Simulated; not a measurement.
## Geometry relaxation, with input and output: SiHCl$_{2}$O

- system: SiHCl$_{2}$O, multiplicity 2
- method: B3LYP/6-31G*, UKS

The geometry comes from this level: PBE0-D4/def2-TZVP.

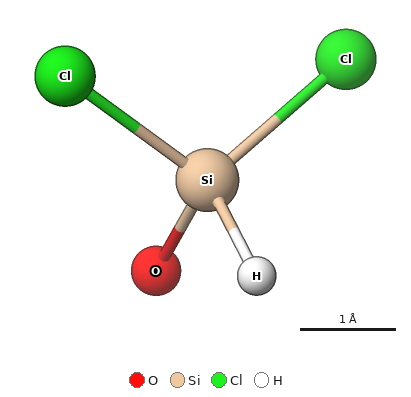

Fig. 1: The structure as given in the input (ball-and-stick view, seen at a tilt). Bond lengths as drawn: Cl–Si 2.03 Å, H–Si 1.48 Å and O–Si 1.65 Å.

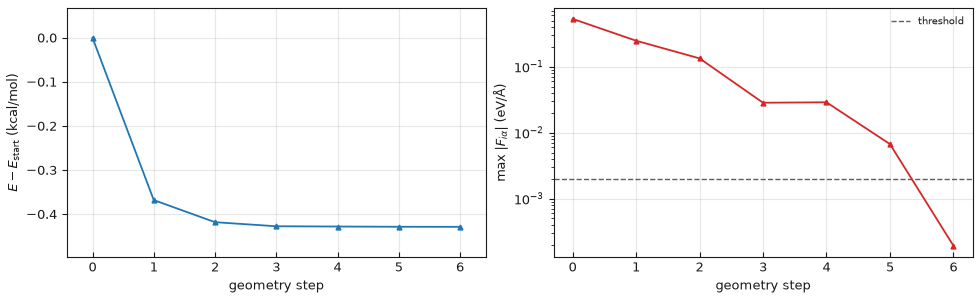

Fig. 2: Progress of the relaxation, step by step (the first geometry is step 0 here and step 1 in the log).

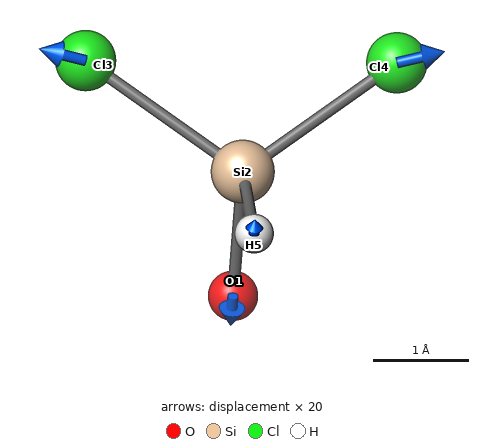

Fig. 3: The starting structure with the displacements as blue arrows, magnified 20 times (ball-and-stick view, seen on its broad side). The two geometries are laid on each other by the best rigid fit. After 6 geometry steps the energy has fallen by 0.43 kcal/mol. The largest force component goes from 0.53 to 0.00019 eV/Å. The largest moves after the best rigid fit, 0.026 Å, are those of Cl3 and Cl4. Largest moves by element: Cl 0.026 Å, O 0.020 Å, H 0.009 Å, Si 0.004 Å. Distances before and after: Si2–Cl3 2.028 → 2.054 Å, O1–Si2 1.649 → 1.666 Å. (Atoms are counted from 1 in the order of the input.)

The input that produced these results follows, with the program's output.

**Input file**
```yaml
basis:
  gaussian: {orbitals: "6-31G*"}
crystal:
  periodic: [false, false, false]
  atoms:
    - {symbol: O, position_ang: [0.092100, -0.719000, 1.517100]}
    - {symbol: Si, position_ang: [0.084300, -0.040000, 0.014900]}
    - {symbol: Cl, position_ang: [-0.523700, 1.894600, 0.060800]}
    - {symbol: Cl, position_ang: [-1.112100, -1.056100, -1.269800]}
    - {symbol: H, position_ang: [1.509200, -0.153100, -0.364300]}
magnetization: {spin_polarized: true, initial_magnetization: 1}
hamiltonian: {xc: {name: B3LYP}}
relax: {f_tol: 0.002}
output: {orbitals: {seedname: orbitals}}
```

Run as:
```bash
dft run in.yaml --threads 1 --pin off --max-ram 3480MiB --events-out events.jsonl --progress --plain --runs-dir runs
```

**Log**
```
The last accepted step is kept in runs//last_step.txt (removed where the run ends without a failure and the disk answers)
Functional definition: B3LYP
  name "B3LYP"
  parameter a0 = 0.2
  parameter ax = 0.72
  parameter ac = 0.81
  exchange = (1 - a0 - ax)*slater_x + ax*b88_x + a0*exact_x
  correlation = (1 - ac)*vwn_rpa_c + ac*lyp_c
721 factors; integrals over basis functions are off by at most 6.1e-4 eV
mean field evaluation 1: about -34974.7748 eV, gradient 4.7e1 eV
mean field evaluation 2: about -34807.7895 eV, gradient 1.4e2 eV
mean field evaluation 4: about -34986.7249 eV, gradient 1.1e1 eV
mean field evaluation 8: about -34987.3052 eV, gradient 2.9e-1 eV
mean field evaluation 16: about -34987.3179 eV, gradient 1.1e-3 eV
mean field evaluation 32: about -34987.3179 eV, gradient 4.4e-7 eV
mean field -34987.31787515 eV, -1285.7602166560 hartree, gradient 4.3e-7 eV, S^2 0.753113; 2 other end points of the search recorded, 0 dependent functions left out
the calculation of the forces begins
reference -34987.31809128 eV, -1285.7602245987 hartree; 29, 28 occupied and 45, 46 virtual orbitals, 721 factors
relax step   1: F+E_penalty+E_count = -34987.31787515 eV  Δ(F+E_penalty+E_count) = +0.000e0 eV  max|allowed force component| = 5.318e-1 eV/Å  Δτ_max = 0.0000 Å  (122 SCF iters, accepted)
these checks for a lower state are left out or cut short: starts, cluster_reference, orbital_swaps, neighbouring_geometries, increment
721 factors; integrals over basis functions are off by at most 6.2e-4 eV
mean field -34987.33383613 eV, -1285.7608032111 hartree, gradient 2.3e-7 eV, S^2 0.753192; 0 other end points of the search recorded, 0 dependent functions left out
the calculation of the forces begins
reference -34987.33405353 eV, -1285.7608112004 hartree; 29, 28 occupied and 45, 46 virtual orbitals, 721 factors
relax step   2: F+E_penalty+E_count = -34987.33383613 eV  Δ(F+E_penalty+E_count) = -1.596e-2 eV  max|allowed force component| = 2.480e-1 eV/Å  Δτ_max = 0.0381 Å  (91 SCF iters, accepted)
these checks for a lower state are left out or cut short: starts, cluster_reference, orbital_swaps, neighbouring_geometries, increment
721 factors; integrals over basis functions are off by at most 6.2e-4 eV
mean field evaluation 64: about -34987.3360 eV, gradient 1.3e-5 eV
mean field -34987.33600922 eV, -1285.7608830708 hartree, gradient 4.1e-7 eV, S^2 0.753148; 0 other end points of the search recorded, 0 dependent functions left out
the calculation of the forces begins
reference -34987.33622623 eV, -1285.7608910457 hartree; 29, 28 occupied and 45, 46 virtual orbitals, 721 factors
relax step   3: F+E_penalty+E_count = -34987.33600922 eV  Δ(F+E_penalty+E_count) = -2.173e-3 eV  max|allowed force component| = 1.338e-1 eV/Å  Δτ_max = 0.0135 Å  (84 SCF iters, accepted)
these checks for a lower state are left out or cut short: starts, cluster_reference, orbital_swaps, neighbouring_geometries, increment
721 factors; integrals over basis functions are off by at most 6.2e-4 eV
mean field -34987.33641047 eV, -1285.7608978165 hartree, gradient 2.4e-7 eV, S^2 0.753114; 0 other end points of the search recorded, 0 dependent functions left out
the calculation of the forces begins
reference -34987.33662728 eV, -1285.7609057839 hartree; 29, 28 occupied and 45, 46 virtual orbitals, 721 factors
relax step   4: F+E_penalty+E_count = -34987.33641047 eV  Δ(F+E_penalty+E_count) = -4.012e-4 eV  max|allowed force component| = 2.843e-2 eV/Å  Δτ_max = 0.0041 Å  (88 SCF iters, accepted)
these checks for a lower state are left out or cut short: starts, cluster_reference, orbital_swaps, neighbouring_geometries, increment
721 factors; integrals over basis functions are off by at most 6.1e-4 eV
mean field -34987.33643732 eV, -1285.7608988032 hartree, gradient 3.8e-6 eV, S^2 0.753102; 0 other end points of the search recorded, 0 dependent functions left out
the calculation of the forces begins
reference -34987.33665410 eV, -1285.7609067696 hartree; 29, 28 occupied and 45, 46 virtual orbitals, 721 factors
relax step   5: F+E_penalty+E_count = -34987.33643732 eV  Δ(F+E_penalty+E_count) = -2.685e-5 eV  max|allowed force component| = 2.889e-2 eV/Å  Δτ_max = 0.0041 Å  (47 SCF iters, accepted)
these checks for a lower state are left out or cut short: starts, cluster_reference, orbital_swaps, neighbouring_geometries, increment
721 factors; integrals over basis functions are off by at most 6.2e-4 eV
mean field evaluation 96: about -34987.3365 eV, gradient 2.1e-5 eV
mean field -34987.33645991 eV, -1285.7608996331 hartree, gradient 3.0e-6 eV, S^2 0.753102; 0 other end points of the search recorded, 0 dependent functions left out
the calculation of the forces begins
reference -34987.33667671 eV, -1285.7609076007 hartree; 29, 28 occupied and 45, 46 virtual orbitals, 721 factors
relax step   6: F+E_penalty+E_count = -34987.33645991 eV  Δ(F+E_penalty+E_count) = -2.258e-5 eV  max|allowed force component| = 6.703e-3 eV/Å  Δτ_max = 0.0023 Å  (45 SCF iters, accepted)
these checks for a lower state are left out or cut short: starts, cluster_reference, orbital_swaps, neighbouring_geometries, increment
721 factors; integrals over basis functions are off by at most 6.2e-4 eV
mean field -34987.33646552 eV, -1285.7608998396 hartree, gradient 5.5e-6 eV, S^2 0.753104; 0 other end points of the search recorded, 0 dependent functions left out
the calculation of the forces begins
reference -34987.33668232 eV, -1285.7609078068 hartree; 29, 28 occupied and 45, 46 virtual orbitals, 721 factors
relax step   7: F+E_penalty+E_count = -34987.33646552 eV  Δ(F+E_penalty+E_count) = -5.618e-6 eV  max|allowed force component| = 1.933e-4 eV/Å  Δτ_max = 0.0006 Å  (42 SCF iters, accepted)
721 factors; integrals over basis functions are off by at most 6.2e-4 eV
mean field evaluation 128: about -34987.3365 eV, gradient 3.3e-4 eV
mean field -34987.33646552 eV, -1285.7608998396 hartree, gradient 5.5e-6 eV, S^2 0.753104; 3 other end points of the search recorded, 0 dependent functions left out
the calculation of the forces begins
reference -34987.33668232 eV, -1285.7609078068 hartree; 29, 28 occupied and 45, 46 virtual orbitals, 721 factors
Total energy: -34987.33668232 eV, -1285.7609078068 hartree
Atom 0 at     0.091899    -0.727313     1.535681 Å, force     0.000043     0.000007    -0.000033 eV/Å
Atom 1 at     0.086149    -0.041675     0.017824 Å, force    -0.000193     0.000049    -0.000024 eV/Å
Atom 2 at    -0.519683     1.920466     0.064376 Å, force     0.000010    -0.000161    -0.000045 eV/Å
Atom 3 at    -1.117152    -1.075733    -1.286779 Å, force     0.000068     0.000127     0.000084 eV/Å
Atom 4 at     1.508587    -0.149345    -0.372403 Å, force     0.000071    -0.000022     0.000017 eV/Å
Dipole moment:     0.208732     0.018877    -0.134160 e Å
```

**Trajectory as extended XYZ (Å, eV, eV/Å), 7 frames, from step=1 to step=7**
```
5
Properties=species:S:1:pos:R:3:forces:R:3 step=1 energy=-34987.31788
O     0.0921   -0.7190    1.5171    0.0317  -0.2218   0.4778
Si    0.0843   -0.0400    0.0149    0.3460  -0.0175  -0.1127
Cl   -0.5237    1.8946    0.0608   -0.1201   0.5318   0.0138
Cl   -1.1121   -1.0561   -1.2698   -0.2855  -0.2956  -0.3597
H     1.5092   -0.1531   -0.3643    0.0279   0.0031  -0.0192
5
Properties=species:S:1:pos:R:3:forces:R:3 step=2 energy=-34987.33384
O     0.1002   -0.7253    1.5275   -0.0245  -0.0966   0.2251
Si    0.0766   -0.0408    0.0201    0.0237   0.1072  -0.2480
Cl   -0.5132    1.9303    0.0689   -0.0160  -0.0936  -0.0224
Cl   -1.1149   -1.0870   -1.2918    0.0183   0.0783   0.0551
H     1.5012   -0.1507   -0.3661   -0.0015   0.0047  -0.0098
5
Properties=species:S:1:pos:R:3:forces:R:3 step=3 energy=-34987.33601
O     0.0979   -0.7270    1.5322   -0.0114  -0.0509   0.1179
Si    0.0836   -0.0421    0.0199    0.0091   0.0585  -0.1338
Cl   -0.5212    1.9215    0.0624    0.0050  -0.0187   0.0042
Cl   -1.1186   -1.0744   -1.2887    0.0101   0.0068   0.0156
H     1.5081   -0.1516   -0.3672   -0.0127   0.0043  -0.0040
5
Properties=species:S:1:pos:R:3:forces:R:3 step=4 energy=-34987.33641
O     0.0950   -0.7276    1.5350   -0.0094   0.0094  -0.0167
Si    0.0849   -0.0410    0.0170    0.0199  -0.0168   0.0284
Cl   -0.5207    1.9208    0.0635   -0.0005   0.0033  -0.0005
Cl   -1.1181   -1.0750   -1.2874   -0.0015  -0.0015  -0.0027
H     1.5088   -0.1508   -0.3693   -0.0084   0.0056  -0.0087
5
Properties=species:S:1:pos:R:3:forces:R:3 step=5 energy=-34987.33644
O     0.0924   -0.7277    1.5362   -0.0017   0.0024  -0.0046
Si    0.0862   -0.0419    0.0182   -0.0233   0.0017   0.0066
Cl   -0.5191    1.9204    0.0639   -0.0017   0.0011   0.0025
Cl   -1.1166   -1.0755   -1.2871   -0.0023  -0.0019   0.0011
H     1.5069   -0.1490   -0.3724    0.0289  -0.0032  -0.0056
5
Properties=species:S:1:pos:R:3:forces:R:3 step=6 energy=-34987.33646
O     0.0917   -0.7271    1.5353    0.0004   0.0010  -0.0024
Si    0.0862   -0.0414    0.0173    0.0026  -0.0035   0.0067
Cl   -0.5198    1.9207    0.0649    0.0007  -0.0024  -0.0029
Cl   -1.1174   -1.0762   -1.2866    0.0018   0.0033  -0.0003
H     1.5091   -0.1496   -0.3722   -0.0056   0.0016  -0.0012
5
Properties=species:S:1:pos:R:3:forces:R:3 step=7 energy=-34987.33647
O     0.0919   -0.7273    1.5357    0.0000   0.0000   0.0000
Si    0.0861   -0.0417    0.0178   -0.0002   0.0000   0.0000
Cl   -0.5197    1.9205    0.0644    0.0000  -0.0002   0.0000
Cl   -1.1172   -1.0757   -1.2868    0.0001   0.0001   0.0001
H     1.5086   -0.1493   -0.3724    0.0001   0.0000   0.0000
```

**Key numbers**

| quantity | value |
| --- | --- |
| outcome | converged |
| total energy | −1285.760908 hartree |
| basis functions | 74 |
| largest force | 0.000 eV/Å |
| ⟨S²⟩ | 0.753 |
| SCF solution under orbital rotations | stable |
| HOMO (either spin) | −9.05 eV |
| LUMO (either spin) | −5.93 eV |
| dipole moment | 1.20 D |
| hardware | 1 thread of Arm Neoverse V1, 112 GiB of memory available, shared host |
| wall time | 82 s |
| peak memory | 0.21 GiB |
